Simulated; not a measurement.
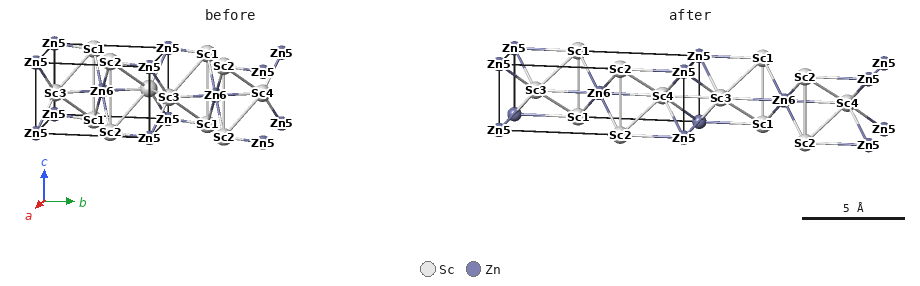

The structure of crystalline Sc₂Zn (built on the marcasite_58 type) (coarse preliminary run) before (left) and after (right) a relaxation, at one scale.

The picture is a ball-and-stick view of the cell of the calculation, repeated 1 × 2 × 1 with one cell outlined, seen slightly off an axis.

Case: marcasite type (Pnnm, No. 58).

These are results of DFT PBE, scalar-relativistic, plane waves, PAW, not measurements.

The input:
```yaml
crystal:
  lattice:
    - [4.6944188339, 0.0, 0.0]
    - [0.0, 5.7295019589, 0.0]
    - [0.0, 0.0, 3.5767403004]
  atoms:
    - { symbol: Sc, position: [0.2004, 0.3787, 0.0] }
    - { symbol: Sc, position: [0.7996, 0.6213, 0.0] }
    - { symbol: Sc, position: [0.7004, 0.1213, 0.5] }
    - { symbol: Sc, position: [0.2996, 0.8787, 0.5] }
    - { symbol: Zn, position: [0.0, 0.0, 0.0] }
    - { symbol: Zn, position: [0.5, 0.5, 0.5] }
basis:
  ecutwfc: 420
kpoints:
  mp_grid: { grid: [4, 4, 6] }
hamiltonian:
  xc: pbe
scf:
  occupations: { method: gaussian, width: 0.1 }
  lower_state_search: "off"
output:
  forces: true
  stress: true
  eigenvalues: true
relax:
  adjacent_minimum: "off"
  f_tol: 0.04
  max_steps: 70
  cell: { stress_tol: 0.4 }
```

Command:
```bash
dft run input.yaml --threads 1 --pin off --max-ram 2560MiB --backend cpu --events-out ev --progress --plain --runs-dir out
```

Describe what moved and what it gained.

Answer. The run was cut off at its time limit before the relaxation converged, so the last structure is only a point on the way. After 20 accepted moves (22 points after the start) the energy has fallen by 7.147 eV per cell of the calculation. The largest force component goes from 0.49 to 0.03 eV/Å. The pressure goes from 42.46 to 0.09 GPa. The line search rejected the trial step at point 20 of the run. The SCF was repeated once at an unchanged geometry on a basis and grid sized afresh for the cell, which shifted the energy by 0.313 eV per cell of the calculation at most. The largest moves relative to the cell, 0.87 Å, are those of Sc1, Sc2, Sc3 and Sc4. Sc1 goes roughly along [−3 −1 0]. Zn stays in place. The volume changes by +25.9 %, with a 4.694 → 3.900 Å (−16.9 %), b 5.730 → 9.321 Å (+62.7 %), c 3.577 → 3.332 Å (−6.9 %). Near-neighbour distances that change, for instance: Sc1–Sc2 3.138 → 4.903 Å, Sc1–Zn6 3.807 → 2.935 Å, Sc1–Zn5 2.365 → 3.204 Å, Sc1–Zn6 (another image) 2.379 → 2.964 Å. New bonds form: Sc1–Zn6 (3.81 → 2.93 Å), Sc2–Zn6 (3.81 → 2.93 Å), Sc3–Zn5 (3.81 → 2.93 Å), Sc4–Zn5 (3.81 → 2.93 Å). Bond angles that change, for instance: Sc3–Zn5–Sc4 82.5° → 111.6°, Sc3–Zn5–Sc3 97.5° → 68.4°, Sc1–Zn5–Sc3 88.1° → 60.3°. The space group stays Pnnm (No. 58).

The PBE cell relaxation behind this (6 atoms in its input) was stopped at its time limit after 11 min of wall time on one thread of Intel Xeon Platinum 8259CL (Skylake/Cascade Lake), with a peak memory of 0.55 GiB. The host was shared, so the time is rough. The program was a development build.
